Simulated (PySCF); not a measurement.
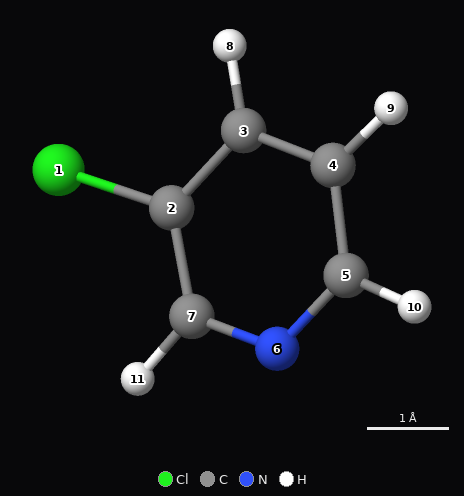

*The structure as given in the input (ball-and-stick view, seen at a tilt; atoms are numbered from 1 in the order of the input).*

Bond lengths as drawn: C–C 1.39 Å, C–Cl 1.73 Å, C–H 1.08 Å and C–N 1.32 Å.

# C5H4ClN: NMR shielding calculation

System: C5H4ClN (3-chloropyridine), SMILES Clc1cccnc1.
Method: GIAO PBE0/pcSseg-1 NMR shielding, non-relativistic, gas phase (PySCF 2.14.0).

Some settings of this run were made unusual or wrong on purpose. The geometry comes from this level: GFN2-xTB. Figures and captions count atoms from 1; the log counts them from 0 in places.

Input file
```
{"job": {"kind": "nmr", "xc": "PBE0", "basis": "pcSseg-1", "pop": true, "scf": {"aux": "cc-pvdz-ri", "guess": "1e", "max_cycle": 88}}, "charge": 0, "multiplicity": 1}
Cl     2.786837     0.933032    -0.092633
C      1.180090     0.304138    -0.040600
C      0.089958     1.162225    -0.012930
C     -1.177532     0.604691     0.028821
C     -1.291853    -0.777593     0.042283
N     -0.249285    -1.589617     0.015907
C      0.960810    -1.068816    -0.025322
H      0.234459     2.231839    -0.022950
H     -2.054898     1.232083     0.050682
H     -2.258247    -1.261299     0.076642
H      1.785084    -1.768011    -0.045864
```

The first line tells a small driver script what to run in PySCF; the rest is the geometry in Å.

Run on 1 CPU thread, shared host.

Launch command:
```bash
OMP_NUM_THREADS=1 python <driver script> task.json out
```

Log
```
final grid: 100272 points
cycle   1  E = -457.8056884055  dE =  1.425e+02  |g| = 1.985e+01  |ddm| = 2.214e+02
cycle   2  E = -436.1084248758  dE =  2.170e+01  |g| = 2.706e+01  |ddm| = 2.252e+02
cycle   3  E = -654.2647130208  dE = -2.182e+02  |g| = 1.388e+01  |ddm| = 4.240e+01
cycle   4  E = -677.3206942343  dE = -2.306e+01  |g| = 8.934e+00  |ddm| = 2.871e+01
cycle   5  E = -651.7456354949  dE =  2.558e+01  |g| = 1.239e+01  |ddm| = 5.790e+01
cycle   6  E = -700.3270504475  dE = -4.858e+01  |g| = 4.341e+00  |ddm| = 5.783e+01
cycle   7  E = -701.5800628876  dE = -1.253e+00  |g| = 3.712e+00  |ddm| = 7.710e+00
cycle   8  E = -704.2903806982  dE = -2.710e+00  |g| = 2.849e+00  |ddm| = 1.123e+01
cycle   9  E = -707.0684504872  dE = -2.778e+00  |g| = 1.223e+00  |ddm| = 1.053e+01
cycle  10  E = -707.3053316727  dE = -2.369e-01  |g| = 6.995e-01  |ddm| = 1.765e+00
cycle  11  E = -707.4157836203  dE = -1.105e-01  |g| = 1.375e-01  |ddm| = 8.130e-01
cycle  12  E = -707.4201140997  dE = -4.330e-03  |g| = 6.996e-02  |ddm| = 1.981e-01
cycle  13  E = -707.4211812302  dE = -1.067e-03  |g| = 1.410e-02  |ddm| = 6.394e-02
cycle  14  E = -707.4212228315  dE = -4.160e-05  |g| = 3.673e-03  |ddm| = 1.518e-02
cycle  15  E = -707.4212256278  dE = -2.796e-06  |g| = 1.241e-03  |ddm| = 4.946e-03
cycle  16  E = -707.4212259956  dE = -3.678e-07  |g| = 4.969e-04  |ddm| = 1.393e-03
cycle  17  E = -707.4212260509  dE = -5.534e-08  |g| = 1.412e-04  |ddm| = 5.124e-04
cycle  18  E = -707.4212260561  dE = -5.248e-09  |g| = 1.482e-05  |ddm| = 1.367e-04
cycle  19  E = -707.4212260562  dE = -5.389e-11  |g| = 5.087e-06  |ddm| = 2.269e-05
converged SCF energy = -707.4212260562

GIAO shielding tensors (ppm)
atom      isotropic    diamagn.    paramagn.     s11        s22        s33       span
  0 Cl     736.875    1146.098    -409.223    579.791    630.458   1000.375    420.584
  1 C       43.488     258.130    -214.643    -57.131     58.445    129.149    186.280
  2 C       44.577     249.628    -205.051    -58.745     29.685    162.792    221.537
  3 C       57.807     257.334    -199.526    -52.884     53.218    173.088    225.972
  4 C       33.820     250.658    -216.838    -74.396     25.591    150.266    224.662
  5 N      -97.618     329.387    -427.005   -411.761   -173.902    292.809    704.570
  6 C       31.545     246.778    -215.233    -67.240     30.141    131.733    198.974
  7 H       23.852      30.610      -6.758     19.959     22.739     28.858      8.899
  8 H       24.325      30.788      -6.463     21.535     23.797     27.643      6.108
  9 H       22.923      29.367      -6.445     19.182     22.961     26.625      7.443
 10 H       22.810      29.161      -6.351     18.253     21.519     28.660     10.407
```

Outcome

- outcome: converged
- total energy: −707.421226 hartree
- HOMO: −7.61 eV
- LUMO: −1.15 eV
- dipole moment: 2.06 D
- isotropic shielding, Cl: 736.9 ppm
- isotropic shielding, C: 31.5 to 57.8 ppm
- isotropic shielding, N: −97.6 ppm
- isotropic shielding, H: 22.8 to 24.3 ppm
- wall time: 14 s
- peak memory: 0.59 GiB

What went wrong

Some settings of this run were drawn to be unusual or wrong. It converged; results that depend on the unusual settings are not reference values.

Hardware used: one thread of Arm Neoverse V2. The machine was shared with other jobs.
